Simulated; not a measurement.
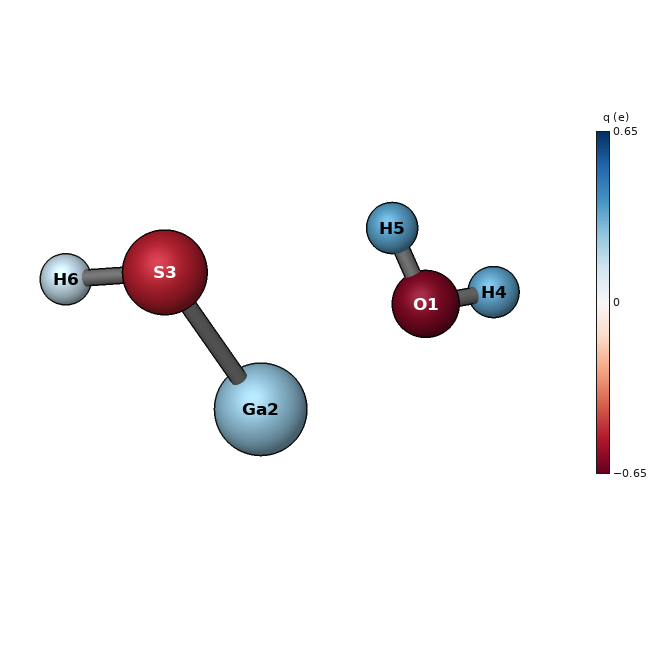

Atoms are coloured by their Mulliken charges. Computed geometry: PBE0-D4/def2-TZVP optimisation. No frequency run is at hand to confirm it as a minimum. Method: RKS PBE0-D4/def2-TZVP.

List the Mulliken charges.

```
atom  value (e)
  O1      −0.60
 Ga2       0.26
  S3      −0.50
  H4       0.35
  H5       0.35
  H6       0.15
```

Mulliken values depend strongly on the basis set and can even reverse the polarity of a bond.

Cost: the PBE0-D4/def2-TZVP run behind this (6 atoms in its input) took 2 min of wall time on 2 threads of Intel Xeon Platinum 8259CL. The host was shared, and the program was a development build.
